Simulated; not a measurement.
# Ba on Ir(111): change of the work function, part 2 of 5

How does Ba on the fcc site change the work function of Ir(111) as the layer fills?

Plane-wave DFT, PBEsol, built-in PAW.

So far, work function, upper face (eV): step 2 (the clean slab) 5.60.

### 3. The covered slab, k-mesh 5×5×1, coverage 0.111 ML

System of this step: Ba/Ir(111). The cell holds 37 atoms: 36 Ir and 1 Ba. Cell: a = 8.146 Å, b = 8.146 Å, c = 27.953 Å, α = 90.0°, β = 90.0°, γ = 60.0°. Vacuum lies along c.

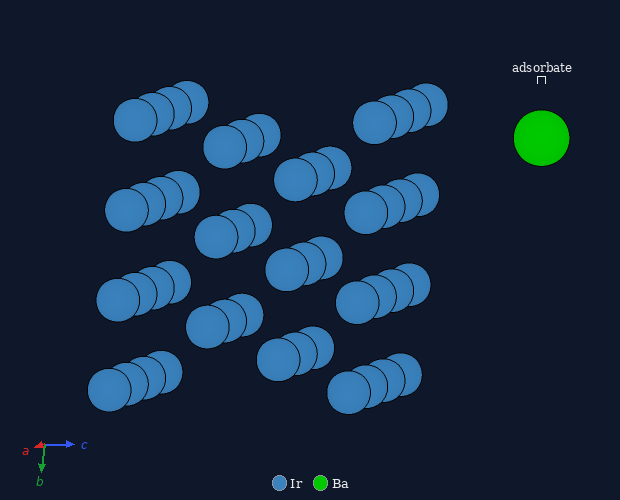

The cell of this step (iridium blue, barium green). Some periodic images of atoms are drawn too.

The clean slab as it ended is repeated in the plane and the adsorbate is set on one face; the cell's size fixes the coverage, and the k-mesh shrinks with it to keep the sampling density about even. Adsorbate and upper layers relax, since the dipole depends on the height.

input.yaml reads:

```yaml
crystal:
  lattice:
    - [8.1458701194, 0.0, 0.0]
    - [4.0729350597, 7.0545304593, 0.0]
    - [0.0, 0.0, 27.9531835889]
  atoms:
    - { symbol: Ir, position: [0.0, 0.0, 0.3219669048] }
    - { symbol: Ir, position: [0.1111111111, 0.1111111111, 0.4012789813] }
    - { symbol: Ir, position: [0.2222222222, 0.2222222222, 0.4790991056] }
    - { symbol: Ir, position: [0.0, 0.0, 0.5566378926] }
    - { symbol: Ir, position: [0.0, 0.3333333333, 0.3219669048] }
    - { symbol: Ir, position: [0.1111111111, 0.4444444444, 0.4012789813] }
    - { symbol: Ir, position: [0.2222222222, 0.5555555556, 0.4790991056] }
    - { symbol: Ir, position: [0.0, 0.3333333333, 0.5566378926] }
    - { symbol: Ir, position: [0.0, 0.6666666667, 0.3219669048] }
    - { symbol: Ir, position: [0.1111111111, 0.7777777778, 0.4012789813] }
    - { symbol: Ir, position: [0.2222222222, 0.8888888889, 0.4790991056] }
    - { symbol: Ir, position: [0.0, 0.6666666667, 0.5566378926] }
    - { symbol: Ir, position: [0.3333333333, 0.0, 0.3219669048] }
    - { symbol: Ir, position: [0.4444444444, 0.1111111111, 0.4012789813] }
    - { symbol: Ir, position: [0.5555555556, 0.2222222222, 0.4790991056] }
    - { symbol: Ir, position: [0.3333333333, 0.0, 0.5566378926] }
    - { symbol: Ir, position: [0.3333333333, 0.3333333333, 0.3219669048] }
    - { symbol: Ir, position: [0.4444444444, 0.4444444444, 0.4012789813] }
    - { symbol: Ir, position: [0.5555555556, 0.5555555556, 0.4790991056] }
    - { symbol: Ir, position: [0.3333333333, 0.3333333333, 0.5566378926] }
    - { symbol: Ir, position: [0.3333333333, 0.6666666667, 0.3219669048] }
    - { symbol: Ir, position: [0.4444444444, 0.7777777778, 0.4012789813] }
    - { symbol: Ir, position: [0.5555555556, 0.8888888889, 0.4790991056] }
    - { symbol: Ir, position: [0.3333333333, 0.6666666667, 0.5566378926] }
    - { symbol: Ir, position: [0.6666666667, 0.0, 0.3219669048] }
    - { symbol: Ir, position: [0.7777777778, 0.1111111111, 0.4012789813] }
    - { symbol: Ir, position: [0.8888888889, 0.2222222222, 0.4790991056] }
    - { symbol: Ir, position: [0.6666666667, 0.0, 0.5566378926] }
    - { symbol: Ir, position: [0.6666666667, 0.3333333333, 0.3219669048] }
    - { symbol: Ir, position: [0.7777777778, 0.4444444444, 0.4012789813] }
    - { symbol: Ir, position: [0.8888888889, 0.5555555556, 0.4790991056] }
    - { symbol: Ir, position: [0.6666666667, 0.3333333333, 0.5566378926] }
    - { symbol: Ir, position: [0.6666666667, 0.6666666667, 0.3219669048] }
    - { symbol: Ir, position: [0.7777777778, 0.7777777778, 0.4012789813] }
    - { symbol: Ir, position: [0.8888888889, 0.8888888889, 0.4790991056] }
    - { symbol: Ir, position: [0.6666666667, 0.6666666667, 0.5566378926] }
    - { symbol: Ba, position: [0.1111111111, 0.1111111111, 0.6780330952] }
kpoints:
  mp_grid: { grid: [5, 5, 1] }
hamiltonian:
  xc: pbesol
scf:
  occupations: { method: fermi_dirac, width: 0.1 }
  convergence: { dr2_threshold: 1.0e-08 }
efield:
  axis: 3
  dipole_correction: true
  ramp_position: 0.97
  ramp_width: 0.06
relax:
  f_tol: 0.02
  max_steps: 60
  constraints:
    - { sites: [0, 1, 4, 5, 8, 9, 12, 13, 16, 17, 20, 21, 24, 25, 28, 29, 32, 33] }
output:
  bader: true
  write_potential: true
  write_density: true
  volumetric_format: npy
```

Launch:

```bash
$ dft run input.yaml --threads 4 --pin off --max-ram 12288MiB --backend cpu --events-out ev --progress --plain --runs-dir out
```

Numbers of over 12 decimals in the logs are rounded to 6 here.

The program printed:

```text
[...]
Crystal: 37 atoms, lattice volume = 1606.338 Å³
Basis set: ecut = 420 eV, 31359 PW (Γ), exchange–correlation on 120×120×384 points (8 copies of the dense FFT grid, shifted against one another)
Bands: 374, of which v1, the nominal top of the filled ones, is band 311 counted from 1 (310 counted from 0)
Symmetry: 6 space group operations
[...]
k-points: 5 of 25 (time reversal used)
[...]
SCF iter   1: F=—  HF=-430611.357086 eV  |F-HF|=—  |Δ(HF+E_count)|=         —  Δρ=1.11e-2  dr2=2.55e1  ethr=1.77e-3  p=1.261 e·Å  D=1.42e-1 V/Å  ΔV_dip=-3.97 eV  dr2_dipole=5.65e-1  V_vac-E_F(+/−)=1.25/5.22 eV  ⟨swp⟩=9.0  Hψ=8605  notcnv=0  defer=29
[...]
SCF iter  13: F=-430610.667241 eV  HF=-430610.667241 eV  |F-HF|=5.41e-9  |Δ(HF+E_count)|=   1.84e-8  Δρ=3.08e-7  dr2=5.86e-9  ethr=1.61e-12  p=1.148 e·Å  D=1.29e-1 V/Å  ΔV_dip=-3.62 eV  dr2_dipole=1.52e-11  V_vac-E_F(+/−)=2.01/5.63 eV  ⟨swp⟩=10.4  Hψ=12735  notcnv=0
SCF 1 converged in 13 iterations: F = -430610.667241 eV  dr2 = 5.86e-9
[...]
relax step   1: F+E_penalty+E_count = -430610.66724127 eV  Δ(F+E_penalty+E_count) = +0.000e0 eV  max|allowed force component| = 2.442e0 eV/Å  Δτ_max = 0.0000 Å  (13 SCF iters, accepted)
[...]
SCF iter  11: F=-430611.202606 eV  HF=-430611.202606 eV  |F-HF|=1.08e-8  |Δ(HF+E_count)|=   1.89e-8  Δρ=3.88e-7  dr2=6.07e-9  ethr=1.00e-12  p=1.244 e·Å  D=1.40e-1 V/Å  ΔV_dip=-3.92 eV  dr2_dipole=4.14e-11  V_vac-E_F(+/−)=1.71/5.63 eV  ⟨swp⟩=10.8  Hψ=14344  notcnv=0
SCF 2 converged in 11 iterations: F = -430611.202606 eV  dr2 = 6.07e-9
[...]
relax step   2: F+E_penalty+E_count = -430611.20260612 eV  Δ(F+E_penalty+E_count) = -5.354e-1 eV  max|allowed force component| = 2.486e0 eV/Å  Δτ_max = 0.1934 Å  (11 SCF iters, accepted)
SCF iter   1: F=—  HF=-430611.727174 eV  |F-HF|=—  |Δ(HF+E_count)|=         —  Δρ=2.81e-3  dr2=1.06e0  ethr=1.40e-3  p=1.244 e·Å  D=1.40e-1 V/Å  ΔV_dip=-3.92 eV  dr2_dipole=2.37e-1  V_vac-E_F(+/−)=1.73/5.65 eV  ⟨swp⟩=6.6  Hψ=4786  notcnv=0  defer=44
[...]
SCF iter  11: F=-430611.687618 eV  HF=-430611.687618 eV  |F-HF|=2.33e-10  |Δ(HF+E_count)|=   2.58e-8  Δρ=3.69e-7  dr2=5.14e-9  ethr=1.61e-12  p=1.307 e·Å  D=1.47e-1 V/Å  ΔV_dip=-4.11 eV  dr2_dipole=3.48e-10  V_vac-E_F(+/−)=1.52/5.63 eV  ⟨swp⟩=10.6  Hψ=14164  notcnv=0
SCF 3 converged in 11 iterations: F = -430611.687618 eV  dr2 = 5.14e-9
relax step   3: F+E_penalty+E_count = -430611.68761812 eV  Δ(F+E_penalty+E_count) = -4.850e-1 eV  max|allowed force component| = 2.190e0 eV/Å  Δτ_max = 0.1920 Å  (11 SCF iters, accepted)
[...]
relax step   4: F+E_penalty+E_count = -430612.04637585 eV  Δ(F+E_penalty+E_count) = -3.588e-1 eV  max|allowed force component| = 1.322e0 eV/Å  Δτ_max = 0.1946 Å  (10 SCF iters, accepted)
[...]
relax step   5: F+E_penalty+E_count = -430612.17883424 eV  Δ(F+E_penalty+E_count) = -1.325e-1 eV  max|allowed force component| = 6.019e-1 eV/Å  Δτ_max = 0.1731 Å  (10 SCF iters, accepted)
[...]
relax step   6: F+E_penalty+E_count = -430612.20997217 eV  Δ(F+E_penalty+E_count) = -3.114e-2 eV  max|allowed force component| = 1.589e-1 eV/Å  Δτ_max = 0.0679 Å  (9 SCF iters, accepted)
[...]
relax step   7: F+E_penalty+E_count = -430612.21246005 eV  Δ(F+E_penalty+E_count) = -2.488e-3 eV  max|allowed force component| = 7.720e-2 eV/Å  Δτ_max = 0.0168 Å  (8 SCF iters, accepted)
SCF iter   1: F=—  HF=-430612.210399 eV  |F-HF|=—  |Δ(HF+E_count)|=         —  Δρ=2.17e-4  dr2=9.11e-4  ethr=1.30e-6  p=1.126 e·Å  D=1.27e-1 V/Å  ΔV_dip=-3.54 eV  dr2_dipole=4.31e-6  V_vac-E_F(+/−)=2.08/5.62 eV  ⟨swp⟩=3.0  Hψ=3531  notcnv=0  defer=69
[...]
SCF iter   7: F=-430612.213179 eV  HF=-430612.213179 eV  |F-HF|=1.79e-8  |Δ(HF+E_count)|=   7.54e-8  Δρ=2.73e-7  dr2=2.09e-9  ethr=1.61e-12  p=1.123 e·Å  D=1.27e-1 V/Å  ΔV_dip=-3.54 eV  dr2_dipole=6.52e-11  V_vac-E_F(+/−)=2.09/5.62 eV  ⟨swp⟩=10.0  Hψ=14320  notcnv=0
SCF 8 converged in 7 iterations: F = -430612.213179 eV  dr2 = 2.09e-9
relax step   8: F+E_penalty+E_count = -430612.21317905 eV  Δ(F+E_penalty+E_count) = -7.190e-4 eV  max|allowed force component| = 1.832e-2 eV/Å  Δτ_max = 0.0058 Å  (7 SCF iters, accepted)
NSCF: frozen V_eff on 5 k-points
[...]
SCF converged after 7 iterations
Free energy (F): -430612.213179 eV
[...]
Internal energy: -430610.923538 eV  (E = F + TS)
E sigma→0 (E₀):  -430611.568358 eV
Entropy (-TS):   -1.289641 eV (-34.855 meV/atom)
Fermi energy:    5.843960 eV
Dipole field:    D = 0.126536 V/Å  (p = 1.123288 e·Å, saw-weighted, corrected)
Work function:   Φ+ = 2.0867 eV   Φ− = 5.6238 eV
[...]
--- Forces (eV/Å), atoms counted from 1 ---
  atom   1  Ir     0.01129621     0.00652187     0.53317777
  atom   2  Ir     0.00000000     0.00000000    -0.44750004
  atom   3  Ir    -0.00213479    -0.00123252     0.01171573
  atom   4  Ir     0.01586874     0.00916182    -0.00360980
  atom   5  Ir     0.00000000    -0.01304374     0.53317777
  atom   6  Ir     0.04099938    -0.02871644    -0.54907996
  atom   7  Ir     0.00350182    -0.00202177    -0.00442572
  atom   8  Ir     0.00000000    -0.01832364    -0.00360980
  atom   9  Ir    -0.05163491     0.02981143     0.58706469
  atom  10  Ir     0.04536885    -0.02114828    -0.54907996
  atom  11  Ir     0.00000000     0.00246504     0.01171573
  atom  12  Ir     0.00555363    -0.00320639     0.01483678
  atom  13  Ir    -0.01129621     0.00652187     0.53317777
  atom  14  Ir    -0.00436948     0.04986472    -0.54907996
  atom  15  Ir     0.00000000     0.00404355    -0.00442572
  atom  16  Ir    -0.01586874     0.00916182    -0.00360980
  atom  17  Ir    -0.00179641    -0.00103716     0.52389198
  atom  18  Ir     0.00000000     0.00000000    -0.47776378
  atom  19  Ir    -0.00350182    -0.00202177    -0.00442572
  atom  20  Ir    -0.00371081    -0.00214244    -0.00378370
  atom  21  Ir     0.00000000     0.00207431     0.52389198
  atom  22  Ir    -0.04536885    -0.02114828    -0.54907996
  atom  23  Ir     0.00790230    -0.00456239    -0.01715837
  atom  24  Ir    -0.00000000     0.00428487    -0.00378370
  atom  25  Ir    -0.00000000    -0.05962286     0.58706469
  atom  26  Ir     0.00436948     0.04986472    -0.54907996
  atom  27  Ir     0.00213479    -0.00123252     0.01171573
  atom  28  Ir     0.00000000     0.00641278     0.01483678
  atom  29  Ir     0.00179641    -0.00103716     0.52389198
  atom  30  Ir    -0.04099938    -0.02871644    -0.54907996
  atom  31  Ir    -0.00000000     0.00912479    -0.01715837
  atom  32  Ir     0.00371081    -0.00214244    -0.00378370
  atom  33  Ir     0.05163491     0.02981143     0.58706469
  atom  34  Ir     0.00000000     0.00000000    -0.70613016
  atom  35  Ir    -0.00790230    -0.00456239    -0.01715837
  atom  36  Ir    -0.00555363    -0.00320639     0.01483678
  atom  37  Ba     0.00000000    -0.00000000     0.00076025
  max |Σ_I F_I| component: 1.46e-5 eV/Å
--- Band table (eV; the first three rows and the last of 5) ---
  k-point 0: bands = [... 307 lower, 5.5428, 5.5856, 5.5856, 5.7963, 5.7991, 5.7991, 5.8006, 5.8328, ... 59 higher]
  k-point 1: bands = [... 307 lower, 5.5093, 5.7545, 5.7624, 5.8688, 5.8869, 5.8989, 5.9224, 5.9409, ... 59 higher]
  k-point 2: bands = [... 307 lower, 5.5758, 5.5873, 5.7313, 5.8802, 5.9299, 5.9317, 5.9366, 5.9830, ... 59 higher]
  k-point 4: bands = [... 307 lower, 5.6918, 5.7868, 5.8295, 5.8872, 5.9039, 5.9637, 5.9939, 6.1472, ... 59 higher]
--- Relaxed structure (8 steps of the walk, 8 accepted, 0 SCFs on fresh bases) ---
  F+E_penalty+E_count = -430612.21317905 eV   max|allowed force component| = 1.832e-2 eV/Å
  atoms:
    - { symbol: Ir, position: [1.1111113280699722e-11, 1.1111113280699718e-11, 0.321967] }
    - { symbol: Ir, position: [0.111111, 0.111111, 0.401279] }
    - { symbol: Ir, position: [0.221888, 0.221888, 0.479303] }
    - { symbol: Ir, position: [-0.0018637, -0.0018637, 0.557170] }
    - { symbol: Ir, position: [1.1111084274872951e-11, 0.333333, 0.321967] }
    - { symbol: Ir, position: [0.111111, 0.444444, 0.401279] }
    - { symbol: Ir, position: [0.222182, 0.555575, 0.479435] }
    - { symbol: Ir, position: [-0.0018637, 0.337061, 0.557170] }
    - { symbol: Ir, position: [-2.2222224060897133e-11, 0.666667, 0.321967] }
    - { symbol: Ir, position: [0.111111, 0.777778, 0.401279] }
    - { symbol: Ir, position: [0.221888, 0.889557, 0.479303] }
    - { symbol: Ir, position: [-0.00037868, 0.666856, 0.556888] }
    - { symbol: Ir, position: [0.333333, 1.1111113280699718e-11, 0.321967] }
    - { symbol: Ir, position: [0.444444, 0.111111, 0.401279] }
    - { symbol: Ir, position: [0.555575, 0.222182, 0.479435] }
    - { symbol: Ir, position: [0.337061, -0.0018637, 0.557170] }
    - { symbol: Ir, position: [0.333333, 0.333333, 0.321967] }
    - { symbol: Ir, position: [0.444444, 0.444444, 0.401279] }
    - { symbol: Ir, position: [0.555575, 0.555575, 0.479435] }
    - { symbol: Ir, position: [0.333615, 0.333615, 0.557304] }
    - { symbol: Ir, position: [0.333333, 0.666667, 0.321967] }
    - { symbol: Ir, position: [0.444444, 0.777778, 0.401279] }
    - { symbol: Ir, position: [0.556926, 0.888204, 0.478715] }
    - { symbol: Ir, position: [0.333615, 0.666103, 0.557304] }
    - { symbol: Ir, position: [0.666667, -2.2222204306928896e-11, 0.321967] }
    - { symbol: Ir, position: [0.777778, 0.111111, 0.401279] }
    - { symbol: Ir, position: [0.889557, 0.221888, 0.479303] }
    - { symbol: Ir, position: [0.666856, -0.00037868, 0.556888] }
    - { symbol: Ir, position: [0.666667, 0.333333, 0.321967] }
    - { symbol: Ir, position: [0.777778, 0.444444, 0.401279] }
    - { symbol: Ir, position: [0.888204, 0.556926, 0.478715] }
    - { symbol: Ir, position: [0.666103, 0.333615, 0.557304] }
    - { symbol: Ir, position: [0.666667, 0.666667, 0.321967] }
    - { symbol: Ir, position: [0.777778, 0.777778, 0.401279] }
    - { symbol: Ir, position: [0.888204, 0.888204, 0.478715] }
    - { symbol: Ir, position: [0.666856, 0.666856, 0.556888] }
    - { symbol: Ba, position: [0.111111, 0.111111, 0.648946] }
--- Bader charges: 37 sites ---
  site symbol  charge [e]  shift [e]
     0     Ir     -0.0662     0.0000
     1     Ir      0.0623     0.0000
     2     Ir      0.0531     0.0001
     3     Ir     -0.3016     0.0000
     4     Ir     -0.0662     0.0000
     5     Ir      0.0618     0.0000
     6     Ir      0.0657     0.0001
     7     Ir     -0.3016     0.0000
     8     Ir     -0.0648     0.0000
     9     Ir      0.0619     0.0000
    10     Ir      0.0531     0.0001
    11     Ir     -0.1210     0.0001
    12     Ir     -0.0662     0.0000
    13     Ir      0.0619     0.0000
    14     Ir      0.0656     0.0001
    15     Ir     -0.3016     0.0000
    16     Ir     -0.0674     0.0000
    17     Ir      0.0607     0.0000
    18     Ir      0.0656     0.0001
    19     Ir     -0.1513     0.0001
    20     Ir     -0.0674     0.0000
    21     Ir      0.0618     0.0000
    22     Ir      0.0634     0.0001
    23     Ir     -0.1513     0.0001
    24     Ir     -0.0648     0.0000
    25     Ir      0.0618     0.0000
    26     Ir      0.0531     0.0001
    27     Ir     -0.1209     0.0001
    28     Ir     -0.0675     0.0000
    29     Ir      0.0619     0.0000
    30     Ir      0.0635     0.0001
    31     Ir     -0.1513     0.0001
    32     Ir     -0.0648     0.0000
    33     Ir      0.0777     0.0001
    34     Ir      0.0634     0.0001
    35     Ir     -0.1209     0.0001
    36     Ba      1.1984     0.0000
  estimated error of the sums over rays = 6.3e-4 e
```

The job ended after 23 min (4 threads of Arm Neoverse V2, shared host; peak memory 8.5 GiB; 90 min of CPU time).

Step by step:

| step | energy less that of the first step (eV) | largest force component (eV/Å) |
| --- | --- | --- |
| 1 | 0.0000 | 2.4416 |
| 2 | -0.5354 | 2.4857 |
| 3 | -1.0204 | 2.1905 |
| 4 | -1.3791 | 1.3216 |
| 5 | -1.5116 | 0.6019 |
| 6 | -1.5427 | 0.1589 |
| 7 | -1.5452 | 0.0772 |
| 8 | -1.5459 | 0.0183 |

The run keeps the 6 symmetry operations that it works with, so distortions that break them were not tested.

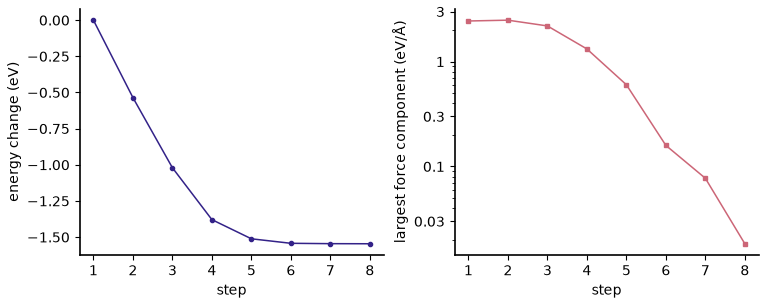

Energy and largest force along the relaxation.

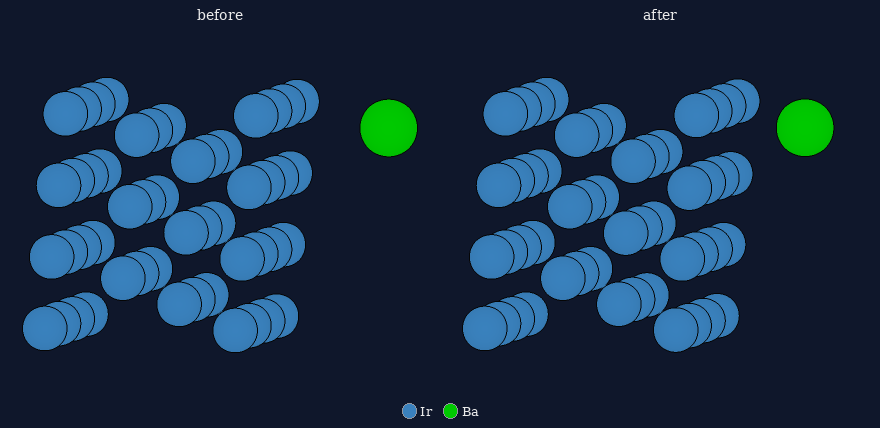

Before and after, at one scale.

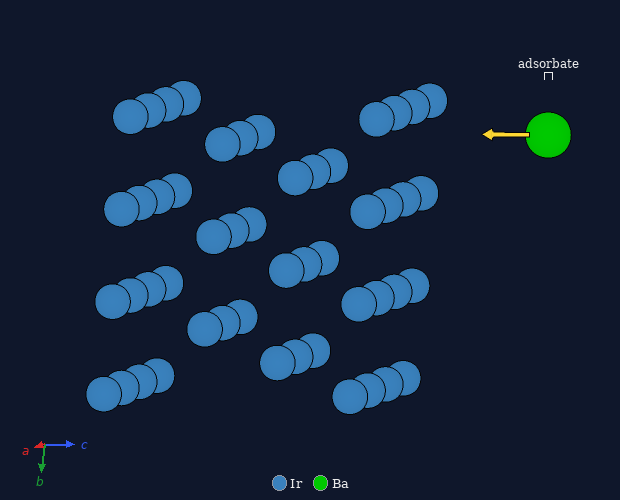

Displacements in the relaxation, exaggerated; the longest in the cell stands for 0.81 Å. Some periodic images of atoms are drawn too.

The atoms that moved most (Å):

| atom | dx | dy | dz | length |
| --- | --- | --- | --- | --- |
| Ba37 | 0.000 | 0.000 | -0.813 | 0.813 |
| Ir4 | -0.023 | -0.013 | 0.015 | 0.030 |
| Ir8 | 0.000 | 0.026 | 0.015 | 0.030 |
| Ir16 | 0.023 | -0.013 | 0.015 | 0.030 |
| Ir24 | 0.000 | -0.004 | 0.019 | 0.019 |
| Ir32 | -0.003 | 0.002 | 0.019 | 0.019 |
| Ir20 | 0.003 | 0.002 | 0.019 | 0.019 |
| Ir31 | 0.000 | 0.010 | -0.011 | 0.014 |

The relaxed structure:

```
Ir Ba
1.0
     8.14587    0.00000    0.00000
     4.07294    7.05453    0.00000
     0.00000    0.00000   27.95318
Ir Ba
36 1
Direct
  0.00000 0.00000 0.32197
  0.11111 0.11111 0.40128
  0.22189 0.22189 0.47930
  0.99814 0.99814 0.55717
  0.00000 0.33333 0.32197
  0.11111 0.44444 0.40128
  0.22218 0.55558 0.47944
  0.99814 0.33706 0.55717
  0.00000 0.66667 0.32197
  0.11111 0.77778 0.40128
  0.22189 0.88956 0.47930
  0.99962 0.66686 0.55689
  0.33333 0.00000 0.32197
  0.44444 0.11111 0.40128
  0.55558 0.22218 0.47944
  0.33706 0.99814 0.55717
  0.33333 0.33333 0.32197
  0.44444 0.44444 0.40128
  0.55558 0.55558 0.47944
  0.33362 0.33362 0.55730
  0.33333 0.66667 0.32197
  0.44444 0.77778 0.40128
  0.55693 0.88820 0.47872
  0.33362 0.66610 0.55730
  0.66667 0.00000 0.32197
  0.77778 0.11111 0.40128
  0.88956 0.22189 0.47930
  0.66686 0.99962 0.55689
  0.66667 0.33333 0.32197
  0.77778 0.44444 0.40128
  0.88820 0.55693 0.47872
  0.66610 0.33362 0.55730
  0.66667 0.66667 0.32197
  0.77778 0.77778 0.40128
  0.88820 0.88820 0.47872
  0.66686 0.66686 0.55689
  0.11111 0.11111 0.64895
```

This step gave:

```
energy at zero smearing        : -430611.5684 eV
work function, upper face      : 2.087 eV
work function, lower face      : 5.624 eV
dipole along the normal        : 1.123 e·Å
step between the vacuum levels : -3.537 eV
```

Running mean over 2.217 Å of the planar mean; the ramp of the sawtooth is left out. Electron's electrostatic potential energy less the Fermi level against z:

| z (Å) | electron's electrostatic potential energy less the Fermi level (eV) |
| --- | --- |
| 4 | 5.62 |
| 6 | 5.55 |
| 8 | -5.39 |
| 10 | -13.2 |
| 12 | -13.9 |
| 14 | -13.7 |
| 16 | -11.5 |
| 18 | 1.18 |
| 20 | 1.85 |
| 22 | 2.08 |
| 24 | 2.09 |

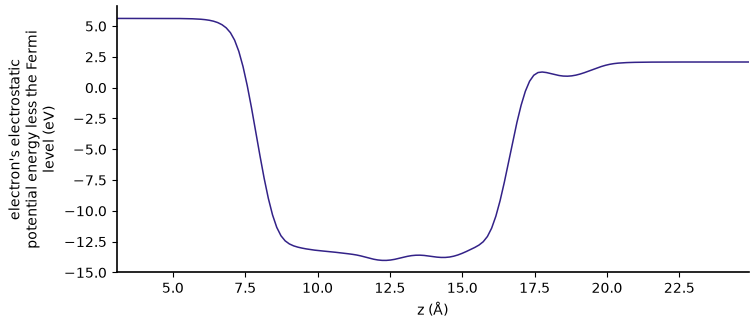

Electron's electrostatic potential energy less the Fermi level against z.

The relaxation took 8 steps and lowered the energy by 1.5 eV; the largest force on the free atoms ends at 0.018 eV/Å.

The covered face has 2.09 eV, -3.51 eV against the clean one; the bare back face has moved by -0.01 eV, a measure of how thin the slab is.

(Part 2 of 5 ends here.)

[Logs are printed without paths, hosts, clocks, repeated set-up lines and the standing remarks that a program may print on its own settings, such as how far it seeks lower states.]

[Hosts, paths, dates, database ids (printed as entryN), source tags and the programs' standing remarks are cut or masked in the printed files.]

[Maps of the electrostatic potential energy from the program leave out the sawtooth potential of an applied field or a dipole correction, so their vacuum need not be flat; planar profiles and work functions include it.]
